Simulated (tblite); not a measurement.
**Geometry relaxation of C7H12Si (part 1 of 3)**

System: C7H12Si.
Method: GFN2-xTB geometry optimisation, gas phase (tblite 0.8.0).

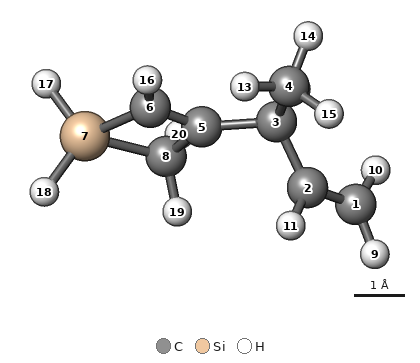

*The starting structure (ball-and-stick view, seen at a tilt; atoms are numbered from 1 in the order of the input).*

Bond lengths as drawn: C–C 1.30 to 1.52 Å, C–H 1.07 to 1.13 Å, C–Si 1.81 to 1.82 Å and H–Si 1.47 to 1.48 Å.

## Key numbers

- outcome: converged
- total energy: −618.9252 eV
- hardware: 1 CPU thread, shared host
- wall time: 1.9 s
- peak memory: 0.18 GiB

## The input
```
{"job": {"kind": "relax", "xc": "GFN2-xTB", "basis": "xTB"}, "charge": 0, "multiplicity": 1}
C      2.892800     0.042900    -0.223100
C      1.725500    -0.423500     0.220800
C      0.598100     0.410100     0.654600
C      0.277200     0.284300     2.088400
C     -0.640300     0.109800    -0.181100
C     -1.853800    -0.228500     0.125300
Si    -2.562400    -0.357800    -1.538600
C     -0.810400     0.120500    -1.623300
H      3.643100    -0.676600    -0.495500
H      3.098700     1.101300    -0.323700
H      1.610800    -1.516100     0.296200
H      0.824200     1.491300     0.471100
H     -0.640000    -0.329300     2.272400
H      0.229600     1.271700     2.570200
H      1.120000    -0.260200     2.569200
H     -2.327300    -0.391800     1.133600
H     -3.565400     0.662300    -1.879900
H     -2.913800    -1.727900    -1.973700
H     -0.140300    -0.677700    -2.072700
H     -0.571300     1.106000    -2.093100
```

The first line tells a small driver script what to run in tblite; the rest is the geometry in Å.

Launched with:
```bash
OMP_NUM_THREADS=1 python <driver script> task.json out
```

## What the program printed
```
step      E/eV     max force
  0    -617.97659    5.826
  1    -618.46538    3.460
  2    -618.61003    0.842
  3    -618.66136    0.863
  4    -618.72908    0.497
  5    -618.74799    0.541
  6    -618.75919    0.217
  7    -618.76723    0.213
  8    -618.77387    0.228
  9    -618.77772    0.159
 10    -618.78125    0.167
 11    -618.78501    0.165
 12    -618.78917    0.226
 13    -618.79260    0.181
 14    -618.79504    0.096
 15    -618.79710    0.113
 16    -618.79957    0.135
 17    -618.80255    0.170
 18    -618.80567    0.164
 19    -618.80860    0.135
 20    -618.81139    0.117
 21    -618.81434    0.129
 22    -618.81762    0.138
 23    -618.82074    0.167
 24    -618.82344    0.164
 25    -618.82611    0.145
 26    -618.82913    0.157
 27    -618.83247    0.175
 28    -618.83575    0.158
 29    -618.83851    0.130
 30    -618.84108    0.114
 31    -618.84449    0.171
 32    -618.84928    0.209
 33    -618.85358    0.307
 34    -618.84340    0.603
 35    -618.86213    0.164
 36    -618.86588    0.144
 37    -618.87587    0.280
 38    -618.88012    0.145
 39    -618.88488    0.151
 40    -618.89137    0.142
 41    -618.89460    0.151
 42    -618.89844    0.138
 43    -618.90152    0.095
 44    -618.90358    0.098
 45    -618.90542    0.134
 46    -618.90761    0.121
 47    -618.90958    0.090
 48    -618.91099    0.082
 49    -618.91209    0.091
 50    -618.91338    0.109
 51    -618.91451    0.074
 52    -618.91516    0.050
 53    -618.91545    0.036
 54    -618.91568    0.031
 55    -618.91595    0.034
 56    -618.91623    0.036
 57    -618.91648    0.041
 58    -618.91672    0.040
 59    -618.91701    0.046
 60    -618.91734    0.042
 61    -618.91765    0.038
 62    -618.91793    0.043
 63    -618.91821    0.039
 64    -618.91849    0.043
 65    -618.91873    0.037
 66    -618.91889    0.026
 67    -618.91900    0.025
 68    -618.91911    0.022
 69    -618.91922    0.021
 70    -618.91931    0.018
 71    -618.91938    0.022
 72    -618.91946    0.025
 73    -618.91956    0.021
 74    -618.91965    0.021
 75    -618.91971    0.013
 76    -618.91975    0.014
 77    -618.91979    0.017
 78    -618.91985    0.021
 79    -618.91992    0.021
 80    -618.91998    0.018
 81    -618.92004    0.018
 82    -618.92011    0.022
 83    -618.92021    0.026
 84    -618.92035    0.028
 85    -618.92050    0.027
 86    -618.92066    0.028
 87    -618.92086    0.029
 88    -618.92111    0.040
 89    -618.92138    0.041
 90    -618.92158    0.027
 91    -618.92169    0.022
 92    -618.92176    0.020
 93    -618.92185    0.017
 94    -618.92193    0.019
 95    -618.92199    0.016
 96    -618.92203    0.016
 97    -618.92208    0.017
 98    -618.92213    0.018
 99    -618.92218    0.020
100    -618.92222    0.012
101    -618.92224    0.011
102    -618.92226    0.013
103    -618.92229    0.012
104    -618.92231    0.011
105    -618.92234    0.016
106    -618.92238    0.017
107    -618.92242    0.017
108    -618.92246    0.018
109    -618.92250    0.014
110    -618.92254    0.018
111    -618.92258    0.019
112    -618.92263    0.027
113    -618.92269    0.028
114    -618.92274    0.018
115    -618.92279    0.025
116    -618.92285    0.024
117    -618.92297    0.040
118    -618.92316    0.049
119    -618.92336    0.037
120    -618.92351    0.036
121    -618.92361    0.036
122    -618.92372    0.045
123    -618.92386    0.051
124    -618.92406    0.032
125    -618.92422    0.028
126    -618.92436    0.024
127    -618.92451    0.032
128    -618.92465    0.023
129    -618.92476    0.022
130    -618.92483    0.018
131    -618.92489    0.023
132    -618.92496    0.019
133    -618.92501    0.017
134    -618.92505    0.016
135    -618.92509    0.015
136    -618.92514    0.014
137    -618.92518    0.013
138    -618.92521    0.010
139    -618.92522    0.008
```

## Trajectory as extended XYZ (Å, eV, eV/Å), 24 of the 140 frames kept, from step=0 to step=139
```
20
Properties=species:S:1:pos:R:3:forces:R:3 step=0 energy=-617.97659
C     2.8928    0.0429   -0.2231   -0.7610  -0.3490   0.2330
C     1.7255   -0.4235    0.2208    1.3020  -0.5770  -0.4580
C     0.5981    0.4101    0.6546   -1.3400   1.4040  -1.9460
C     0.2772    0.2843    2.0884    0.2120  -0.9870   2.3730
C    -0.6403    0.1098   -0.1811    1.8260   0.6010   0.8410
C    -1.8538   -0.2285    0.1253   -3.2390  -1.0410   4.7300
Si   -2.5624   -0.3578   -1.5386   -2.8730  -0.7900  -1.0440
C    -0.8104    0.1205   -1.6233    4.1160   0.6170  -3.5370
H     3.6431   -0.6766   -0.4955    0.2910   0.2400  -0.1030
H     3.0987    1.1013   -0.3237    0.0130  -0.2770  -0.0080
H     1.6108   -1.5161    0.2962   -0.1620   0.5660   0.0340
H     0.8242    1.4913    0.4711    0.1430  -0.5790  -0.2620
H    -0.6400   -0.3293    2.2724    0.7670   0.7500  -0.0160
H     0.2296    1.2717    2.5702   -0.3630  -0.5210  -0.0440
H     1.1200   -0.2602    2.5692   -0.5100   0.2900   0.0510
H    -2.3273   -0.3918    1.1336    0.6230   0.1750  -0.7670
H    -3.5654    0.6623   -1.8799    0.1310  -0.1610  -0.0820
H    -2.9138   -1.7279   -1.9737    0.0590   0.3380  -0.0220
H    -0.1403   -0.6777   -2.0727   -0.3890   1.0350  -0.0430
H    -0.5713    1.1060   -2.0931    0.1570  -0.7350   0.0710
20
Properties=species:S:1:pos:R:3:forces:R:3 step=6 energy=-618.75919
C     2.8830    0.0240   -0.2265   -0.0350   0.0400  -0.0330
C     1.7167   -0.4233    0.2012    0.0020  -0.0940  -0.0920
C     0.5504    0.4333    0.6201    0.1250  -0.0190   0.0420
C     0.3085    0.2667    2.1294   -0.0440   0.0170   0.0650
C    -0.6857    0.1107   -0.1732    0.0510  -0.0640   0.0630
C    -1.9226   -0.2493    0.2148    0.1700   0.0730  -0.1030
Si   -2.6003   -0.3714   -1.5290   -0.0230  -0.0050  -0.0560
C    -0.7432    0.1204   -1.6902   -0.0460  -0.0280   0.1220
H     3.6824   -0.6464   -0.5028   -0.0430   0.0370   0.0590
H     3.0967    1.0756   -0.3275   -0.0420   0.0260  -0.0300
H     1.5788   -1.4906    0.3031   -0.1720  -0.0660   0.0010
H     0.8385    1.4751    0.4250   -0.1140  -0.0070  -0.1200
H    -0.6034   -0.2926    2.3003    0.0270  -0.1330   0.0940
H     0.1898    1.2370    2.5995    0.0420   0.0470   0.0970
H     1.1275   -0.2647    2.6106    0.0240   0.0980  -0.0350
H    -2.3222   -0.3910    1.2073    0.0970   0.0590  -0.0390
H    -3.5745    0.6560   -1.9032    0.0210  -0.0920  -0.0720
H    -2.9271   -1.7198   -1.9942   -0.0630   0.0650  -0.0690
H    -0.0872   -0.6324   -2.1372   -0.0220   0.2110   0.0450
H    -0.5112    1.0934   -2.1306    0.0440  -0.1660   0.0620
20
Properties=species:S:1:pos:R:3:forces:R:3 step=12 energy=-618.78917
C     2.8667    0.0207   -0.2348    0.0130  -0.0030   0.0270
C     1.7058   -0.4364    0.1964   -0.0970  -0.0420   0.0390
C     0.5493    0.4290    0.6288    0.0560   0.0400  -0.0560
C     0.3138    0.2733    2.1436    0.0650  -0.0150  -0.0110
C    -0.6750    0.0968   -0.1673    0.0370   0.0400   0.0510
C    -1.9137   -0.2440    0.2130   -0.0400  -0.0360   0.0610
Si   -2.5932   -0.3740   -1.5263   -0.1080  -0.0050  -0.1990
C    -0.7346    0.1167   -1.6760    0.0230   0.0070  -0.1280
H     3.6817   -0.6367   -0.4939   -0.0610  -0.0040  -0.0260
H     3.0708    1.0768   -0.3357   -0.0720  -0.0610   0.0150
H     1.5286   -1.5027    0.2943    0.0490   0.0720  -0.0190
H     0.8121    1.4700    0.3901   -0.0010  -0.0320   0.0840
H    -0.5747   -0.3210    2.3330    0.0420  -0.0120   0.0270
H     0.1911    1.2387    2.6258   -0.0430   0.0270  -0.0300
H     1.1515   -0.2346    2.6136    0.1040   0.0360   0.0000
H    -2.2940   -0.3699    1.2105   -0.0560   0.0050   0.0780
H    -3.5768    0.6335   -1.9379    0.0740  -0.0540  -0.0070
H    -2.9523   -1.7043   -2.0256    0.0180   0.0550   0.0010
H    -0.0662   -0.6068   -2.1400    0.0240  -0.0470   0.0220
H    -0.4961    1.0855   -2.1147   -0.0260   0.0300   0.0700
20
Properties=species:S:1:pos:R:3:forces:R:3 step=18 energy=-618.80567
C     2.8442    0.0101   -0.2288   -0.0400  -0.0010  -0.0760
C     1.6824   -0.4471    0.1941    0.0040   0.0020   0.0230
C     0.5429    0.4290    0.6333   -0.0690  -0.0120   0.0280
C     0.3418    0.2774    2.1537   -0.0260   0.0110  -0.0110
C    -0.6838    0.0936   -0.1605    0.0000   0.0040   0.0310
C    -1.9248   -0.2508    0.2097   -0.0370   0.0320   0.0120
Si   -2.5826   -0.3768   -1.5535   -0.0480  -0.0320   0.1530
C    -0.7269    0.1111   -1.6735    0.0650   0.0390   0.0700
H     3.6536   -0.6428   -0.5038    0.0340  -0.0240  -0.0250
H     3.0221    1.0667   -0.3326    0.0680   0.0530   0.0100
H     1.5081   -1.5100    0.2863   -0.0280  -0.0480   0.0190
H     0.8053    1.4713    0.4058    0.0280  -0.0390  -0.0110
H    -0.5171   -0.3520    2.3675    0.0610  -0.0640   0.0150
H     0.1743    1.2448    2.6211   -0.0050  -0.0180  -0.0120
H     1.2185   -0.1813    2.6095   -0.0190   0.0870  -0.0120
H    -2.2990   -0.3509    1.2176   -0.0660  -0.0290  -0.0890
H    -3.5615    0.6187   -1.9797    0.0040   0.0780  -0.0260
H    -2.9642   -1.6916   -2.0594    0.0400  -0.0710  -0.0220
H    -0.0437   -0.6020   -2.1310    0.0190  -0.0090  -0.0060
H    -0.4951    1.0933   -2.0790    0.0160   0.0410  -0.0720
20
Properties=species:S:1:pos:R:3:forces:R:3 step=24 energy=-618.82344
C     2.8075   -0.0023   -0.2529    0.0400  -0.0300   0.0650
C     1.6558   -0.4653    0.1929    0.0340   0.0210  -0.0320
C     0.5296    0.4200    0.6476   -0.0230   0.0020   0.0010
C     0.3667    0.2838    2.1684    0.0000   0.0030   0.0220
C    -0.7013    0.1001   -0.1411   -0.0460  -0.0140  -0.0340
C    -1.9499   -0.2421    0.2112   -0.0070   0.0000  -0.0460
Si   -2.5847   -0.3858   -1.5584    0.1480   0.0570  -0.0400
C    -0.7192    0.1178   -1.6558   -0.0500  -0.0080   0.0340
H     3.6176   -0.6525   -0.5340    0.0200  -0.0210  -0.0510
H     2.9971    1.0571   -0.3251    0.0030  -0.0250  -0.0560
H     1.4772   -1.5279    0.2872   -0.0060  -0.0160  -0.0260
H     0.8135    1.4548    0.4217   -0.0090   0.0430  -0.0710
H    -0.4156   -0.4270    2.4204    0.0290  -0.0020  -0.0040
H     0.1317    1.2483    2.6111   -0.1220  -0.0500   0.0360
H     1.3011   -0.0673    2.6023   -0.0100   0.0260   0.0560
H    -2.3583   -0.3496    1.2041    0.0490   0.0000  -0.0150
H    -3.5239    0.6322   -2.0333    0.0000  -0.0110   0.0250
H    -2.9447   -1.7009   -2.0980    0.0470   0.0470   0.0650
H    -0.0175   -0.5856   -2.1075   -0.0630   0.0140   0.0630
H    -0.4878    1.1029   -2.0638   -0.0350  -0.0370   0.0080
20
Properties=species:S:1:pos:R:3:forces:R:3 step=30 energy=-618.84108
C     2.7936   -0.0264   -0.2625   -0.0250   0.0030  -0.0690
C     1.6383   -0.4793    0.1880    0.0100  -0.0040   0.0020
C     0.5199    0.4170    0.6598    0.0880  -0.0080   0.0040
C     0.3835    0.2917    2.1855   -0.0250  -0.0030   0.0020
C    -0.7197    0.1086   -0.1205    0.0650   0.0180  -0.0300
C    -1.9753   -0.2323    0.2049    0.0970   0.0080   0.0590
Si   -2.5644   -0.3718   -1.5759   -0.0560   0.0160  -0.0160
C    -0.7125    0.1320   -1.6324   -0.0410  -0.0250  -0.0830
H     3.5941   -0.6738   -0.5850   -0.0730  -0.0180   0.0520
H     2.9870    1.0331   -0.3459   -0.0030  -0.0510   0.0050
H     1.4468   -1.5424    0.2727    0.0170   0.0410  -0.0090
H     0.8097    1.4458    0.4032   -0.0220   0.0130   0.0820
H    -0.3029   -0.5060    2.4608    0.0240  -0.0230  -0.0800
H     0.0226    1.2211    2.6203   -0.0630  -0.0280  -0.0300
H     1.3567    0.0653    2.6226   -0.0620   0.0690  -0.0100
H    -2.3958   -0.3539    1.1877    0.0110   0.0000   0.0960
H    -3.4890    0.6460   -2.0697   -0.0510   0.0040  -0.0060
H    -2.8944   -1.6950   -2.0992   -0.0080  -0.0250   0.0030
H    -0.0114   -0.5803   -2.0626    0.0410   0.0140  -0.0260
H    -0.4918    1.1115   -2.0550    0.0780  -0.0040   0.0540
20
Properties=species:S:1:pos:R:3:forces:R:3 step=36 energy=-618.86588
C     2.7755   -0.0544   -0.2943   -0.0180   0.0070  -0.0080
C     1.6248   -0.4879    0.1819    0.0070   0.0320   0.0590
C     0.5270    0.4209    0.6716   -0.0800   0.0190  -0.0340
C     0.3832    0.3009    2.1937   -0.0510  -0.0430  -0.0530
C    -0.7147    0.1174   -0.1078   -0.0380  -0.0380  -0.0520
C    -1.9708   -0.2232    0.2152   -0.0370   0.0210  -0.0180
Si   -2.5635   -0.3496   -1.5752    0.0990  -0.0210   0.0470
C    -0.7020    0.1408   -1.6204   -0.0080   0.0130  -0.0020
H     3.5537   -0.7217   -0.6224    0.0070  -0.0180  -0.0190
H     2.9816    0.9996   -0.3754    0.0600   0.0360  -0.0170
H     1.4248   -1.5489    0.2528   -0.0460   0.0010   0.0560
H     0.8003    1.4537    0.4189    0.1090   0.0210   0.0470
H    -0.1762   -0.5909    2.4545   -0.0170  -0.1310   0.0010
H    -0.1362    1.1593    2.6132   -0.0230   0.0170  -0.0750
H     1.3687    0.2331    2.6503   -0.0090   0.0550   0.0150
H    -2.3970   -0.3530    1.1983    0.0720   0.0320   0.0000
H    -3.4881    0.6621   -2.1032    0.0460  -0.1150   0.0740
H    -2.8443   -1.6947   -2.0878   -0.0530   0.0820   0.0180
H     0.0077   -0.5738   -2.0380   -0.0530   0.0350  -0.0420
H    -0.4594    1.1210   -2.0291    0.0340  -0.0050   0.0040
20
Properties=species:S:1:pos:R:3:forces:R:3 step=42 energy=-618.89844
C     2.7774   -0.0779   -0.3245   -0.0070  -0.0190   0.0050
C     1.6275   -0.4734    0.1874    0.0470  -0.0060   0.0270
C     0.5387    0.4420    0.6746    0.0190  -0.0100   0.0020
C     0.3318    0.2866    2.1800    0.0560  -0.0400   0.0130
C    -0.6941    0.1383   -0.1110    0.0320   0.0230  -0.1080
C    -1.9448   -0.2034    0.2317    0.1320   0.0390  -0.0050
Si   -2.5455   -0.3308   -1.5475    0.1030  -0.0190  -0.0020
C    -0.6845    0.1636   -1.6209   -0.0900  -0.0080  -0.0460
H     3.5173   -0.7841   -0.6616    0.0270   0.0000  -0.0100
H     3.0346    0.9636   -0.4310   -0.0330   0.0070   0.0130
H     1.4032   -1.5286    0.2696   -0.0030  -0.0310   0.0490
H     0.8360    1.4756    0.4576    0.0110   0.0340  -0.0060
H    -0.0715   -0.7010    2.4008    0.0420   0.0730   0.0480
H    -0.3518    1.0466    2.5490   -0.0850  -0.0420  -0.0040
H     1.2831    0.4076    2.6930    0.0110  -0.0440   0.0570
H    -2.3318   -0.3404    1.2277   -0.0400   0.0280   0.0020
H    -3.5029    0.6381   -2.0640   -0.0580   0.0650   0.0020
H    -2.8170   -1.6772   -2.0366   -0.0700  -0.0850  -0.0560
H    -0.0066   -0.5729   -2.0568   -0.0180   0.0730   0.0560
H    -0.4044    1.1383   -2.0207   -0.0770  -0.0360  -0.0380
20
Properties=species:S:1:pos:R:3:forces:R:3 step=48 energy=-618.91099
C     2.7864   -0.0886   -0.3304    0.0020  -0.0120   0.0250
C     1.6426   -0.4744    0.2022   -0.0250   0.0020  -0.0330
C     0.5561    0.4522    0.6744    0.0070  -0.0310   0.0390
C     0.3213    0.2815    2.1768   -0.0090  -0.0240   0.0230
C    -0.6735    0.1563   -0.1261   -0.0180   0.0300   0.0140
C    -1.9183   -0.1911    0.2296   -0.0050  -0.0010  -0.0070
Si   -2.5448   -0.3412   -1.5396    0.0340   0.0170  -0.0290
C    -0.6896    0.1738   -1.6356    0.0030  -0.0290  -0.0050
H     3.5226   -0.7976   -0.6730    0.0020   0.0260   0.0230
H     3.0408    0.9544   -0.4418   -0.0240  -0.0390  -0.0140
H     1.4038   -1.5266    0.3024    0.0540   0.0120   0.0200
H     0.8606    1.4887    0.4715    0.0040  -0.0460   0.0050
H    -0.0406   -0.7199    2.3982    0.0180  -0.0410  -0.0480
H    -0.4253    0.9934    2.5207    0.0430   0.0360   0.0320
H     1.2495    0.4351    2.7255   -0.0470   0.0640  -0.0190
H    -2.3077   -0.3196    1.2259    0.0050   0.0040   0.0200
H    -3.5147    0.6354   -2.0318   -0.0030   0.0030   0.0130
H    -2.8413   -1.6867   -2.0366   -0.0090   0.0320   0.0070
H    -0.0082   -0.5598   -2.0637    0.0370   0.0150  -0.0390
H    -0.4249    1.1454   -2.0516   -0.0690  -0.0180  -0.0260
20
Properties=species:S:1:pos:R:3:forces:R:3 step=54 energy=-618.91568
C     2.7859   -0.0953   -0.3289    0.0050   0.0120   0.0040
C     1.6437   -0.4800    0.2072    0.0080  -0.0120   0.0120
C     0.5588    0.4495    0.6776    0.0150  -0.0040  -0.0050
C     0.3171    0.2777    2.1790   -0.0020   0.0150  -0.0080
C    -0.6688    0.1635   -0.1310   -0.0040  -0.0200   0.0110
C    -1.9123   -0.1854    0.2273   -0.0270  -0.0030  -0.0080
Si   -2.5411   -0.3424   -1.5413   -0.0310  -0.0030   0.0040
C    -0.6881    0.1719   -1.6423   -0.0030   0.0010  -0.0070
H     3.5272   -0.7995   -0.6696   -0.0100   0.0050   0.0290
H     3.0313    0.9475   -0.4499   -0.0020   0.0050  -0.0220
H     1.4159   -1.5322    0.3215    0.0090  -0.0090   0.0150
H     0.8716    1.4831    0.4796    0.0060  -0.0020  -0.0120
H    -0.0170   -0.7352    2.3921   -0.0010   0.0000   0.0120
H    -0.4421    0.9775    2.5214   -0.0140  -0.0200  -0.0090
H     1.2335    0.4649    2.7355    0.0120  -0.0040  -0.0280
H    -2.2991   -0.3076    1.2260    0.0040   0.0020  -0.0040
H    -3.5177    0.6367   -2.0203    0.0220  -0.0050   0.0070
H    -2.8555   -1.6823   -2.0405    0.0080   0.0190   0.0120
H     0.0067   -0.5466   -2.0748    0.0040   0.0010  -0.0160
H    -0.4555    1.1451   -2.0715    0.0020   0.0220   0.0120
20
Properties=species:S:1:pos:R:3:forces:R:3 step=60 energy=-618.91734
C     2.7846   -0.0954   -0.3253    0.0050  -0.0130  -0.0060
C     1.6466   -0.4854    0.2152    0.0010   0.0000  -0.0040
C     0.5585    0.4430    0.6759   -0.0280   0.0050  -0.0310
C     0.3164    0.2765    2.1771   -0.0020  -0.0010  -0.0210
C    -0.6688    0.1576   -0.1337    0.0050  -0.0040  -0.0100
C    -1.9143   -0.1838    0.2255    0.0130  -0.0080   0.0160
Si   -2.5437   -0.3412   -1.5406    0.0110   0.0080  -0.0080
C    -0.6906    0.1724   -1.6457    0.0160   0.0180   0.0150
H     3.5296   -0.8002   -0.6519    0.0390  -0.0140  -0.0040
H     3.0214    0.9466   -0.4666   -0.0060   0.0090  -0.0020
H     1.4288   -1.5382    0.3407    0.0080  -0.0080   0.0250
H     0.8760    1.4746    0.4730   -0.0220   0.0010  -0.0010
H    -0.0016   -0.7401    2.3976    0.0080  -0.0060   0.0030
H    -0.4563    0.9628    2.5164    0.0180   0.0070  -0.0030
H     1.2346    0.4803    2.7235   -0.0090   0.0070   0.0300
H    -2.2987   -0.3020    1.2252   -0.0090  -0.0060   0.0060
H    -3.5119    0.6431   -2.0173   -0.0220   0.0240  -0.0130
H    -2.8586   -1.6779   -2.0390   -0.0080  -0.0280  -0.0050
H     0.0112   -0.5347   -2.0871   -0.0250   0.0030   0.0010
H    -0.4682    1.1526   -2.0659    0.0070   0.0050   0.0140
```

Hardware used: one thread of Arm Neoverse N1. The machine was shared with other jobs.
